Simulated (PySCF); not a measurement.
**doublet C2H2S+: levels of theory compared**

Wanted: a comparison of 6 runs (UHF/3-21G, UB3LYP/6-31G*, UB3LYP/def2-TZVP, UBHLYP/def2-TZVP, UCAM-B3LYP/def2-TZVP, USCS-MP2/def2-TZVP) of doublet C2H2S+. The job is set up through a Python script.

The calculation is run with PySCF 2.14.0.

1 further run of the same task is left out (set aside as unsound or not needed).

## 1. The structure to begin with

C2H2S+: 5 atoms, total charge +1, spin state doublet. SMILES of the parent species: `C=C=S`. The shape is that of a PBE0-D4/def2-TZVP optimisation. That shape belongs to the parent species and isn't relaxed for this state.

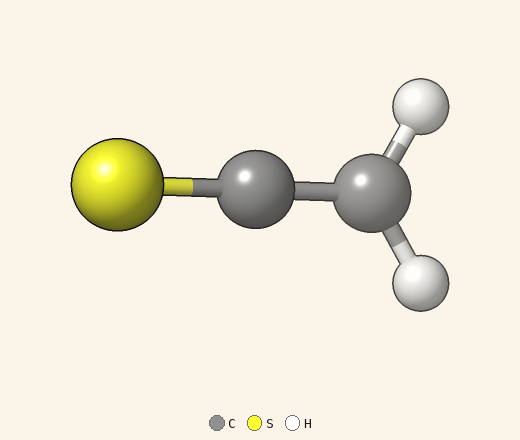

Viewed from a chosen angle; carbon grey, sulfur yellow, hydrogen white.

## 2. The energy at UHF/3-21G (run 1)

File input.xyz:

```xyz
5
C2H2S
C      0.548210    -0.249340     0.104130
C     -0.620590     0.282310    -0.117960
S     -2.011740     0.915010    -0.382210
H      1.399960     0.016540    -0.510810
H      0.684170    -0.964520     0.906870
```

File calc.py:

```python
from pyscf import gto

mol = gto.Mole()
mol.atom = 'input.xyz'
mol.basis = '3-21g'
mol.spin = 1
mol.max_memory = 1860
mol.verbose = 4
mol.charge = 1
mol.build()

myscf = mol.UHF()
myscf.conv_tol = 1e-10
myscf.kernel()
if not myscf.converged:
    myscf = myscf.newton().run(myscf.mo_coeff, myscf.mo_occ)

e_final = myscf.e_tot
print('Final energy', e_final)
```

Started as:

```bash
$ OMP_NUM_THREADS=1 python calc.py
```

Log:

```text
PySCF version 2.14.0

[... 113 lines left out ...]
converged SCF energy = -471.68598484255  <S^2> = 1.0100828  2S+1 = 2.2450682
Final energy -471.6859848425499
```

Run time: 0.88 s. Hardware: 1 thread of Arm Neoverse V1, shared host; peak memory 0.11 GiB.

## 3. A single-point energy at UB3LYP/6-31G(d) (spherical functions) (run 2)

File run.py:

```python
from pyscf import gto, dft

molecule = gto.M(
    atom='''
C        0.548210      -0.249340       0.104130
C       -0.620590       0.282310      -0.117960
S       -2.011740       0.915010      -0.382210
H        1.399960       0.016540      -0.510810
H        0.684170      -0.964520       0.906870
''',
    verbose=4,
    spin=1,
    basis='6-31g*',
    charge=1,
    max_memory=1860,
)

ks = dft.UKS(molecule)
ks.xc = 'b3lyp'
ks.conv_tol = 1e-10
ks.grids.level = 5
ks.kernel()
if not ks.converged:
    ks = ks.newton().run(ks.mo_coeff, ks.mo_occ)

energy = ks.e_tot
print(f'total energy: {energy:.8f} hartree')
```

Started as:

```bash
$ OMP_NUM_THREADS=1 python run.py
```

Log:

```text
PySCF version 2.14.0

[... 54 lines left out ...]
WARN: HOMO -0.256666056737877 >= LUMO -0.256666056737878
[... 50 lines left out ...]
converged SCF energy = -475.226339283727  <S^2> = 0.77011048  2S+1 = 2.0200104
total energy: -475.22633928 hartree
```

Wall time 12 s (1 thread of Arm Neoverse V1, shared host); peak memory 0.28 GiB.

Runs 3 to 5 aren't shown in full; the table further down has their settings and results.

## 4. A single-point energy at USCS-MP2/def2-TZVP (run 6)

File calc.py:

```python
from pyscf import gto, scf, mp

mol = gto.Mole()
mol.atom = '''
C        0.548210      -0.249340       0.104130
C       -0.620590       0.282310      -0.117960
S       -2.011740       0.915010      -0.382210
H        1.399960       0.016540      -0.510810
H        0.684170      -0.964520       0.906870
'''
mol.spin = 1
mol.verbose = 4
mol.charge = 1
mol.max_memory = 1860
mol.basis = 'def2-tzvp'
mol.build()

mf = scf.UHF(mol)
mf.conv_tol = 1e-10
mf.kernel()
if not mf.converged:
    mf = mf.newton().run(mf.mo_coeff, mf.mo_occ)

pt = mp.MP2(mf, frozen=7).run()
energy = mf.e_tot + 1.2 * pt.e_corr_os + pt.e_corr_ss / 3
print('Final energy', energy)
```

Started as:

```bash
$ OMP_NUM_THREADS=1 python calc.py
```

Log:

```text
PySCF version 2.14.0

[... 121 lines left out ...]
converged SCF energy = -474.136385692663  <S^2> = 1.0193166  2S+1 = 2.253279
[... 1 line left out ...]
******** <class 'pyscf.mp.ump2.UMP2'> ********
nocc = (np.int64(8), np.int64(7)), nmo = (104, 104)
frozen orbitals 7
E(UMP2) = -474.546357082485  E_corr = -0.40997138982281
E(SCS-UMP2) = -474.540317354313  E_corr = -0.403931661650053
E_corr(same-spin) = -0.101577699389214
E_corr(oppo-spin) = -0.308393690433595
Final energy -474.54031735431266
```

It took 7.8 s on 1 thread of Arm Neoverse V1, shared host; peak memory 0.3 GiB.

## 5. All runs side by side

```
run                                level  integration grid  frozen core orbitals  energy (Eh)  HOMO energy (eV)  LUMO energy (eV)   ⟨S²⟩  wall time
  1                            UHF/3-21G                 –                     –  -471.685985            -17.91             -6.86  1.010     0.88 s
  2  UB3LYP/6-31G* (spherical functions)                 5                     –  -475.226339            -14.33            -11.37  0.770       12 s
  3                     UB3LYP/def2-TZVP                 5                     –  -475.291619            -14.37            -11.40  0.771       40 s
  4                     UBHLYP/def2-TZVP                 5                     –  -475.220969            -15.75             -9.94  0.804       56 s
  5                 UCAM-B3LYP/def2-TZVP                 5                     –  -475.231410            -15.93             -9.99  0.786       59 s
  6                   USCS-MP2/def2-TZVP                 –                     7  -474.540317            -17.90             -6.49  1.019      7.8 s
```

## 6. Results

| quantity | value |
| --- | --- |
| run 6: total energy | -474.54032 Eh |
| run 6: HOMO energy (Hartree–Fock orbitals) (highest over α and β) | -17.90 eV |
| run 6: LUMO energy (Hartree–Fock orbitals) (lowest over α and β) | -6.49 eV |
| run 6: correlation energy (7 core orbitals frozen) | -403.9 mEh |
| run 6: ⟨S²⟩ of the reference determinant | 1.019 |

Totals of different functionals can't be ranked against each other. Spin contamination of the reference: run 6 ⟨S²⟩ = 1.02, run 1 ⟨S²⟩ = 1.01. All runs together took 2.9 min, the longest 59 s.
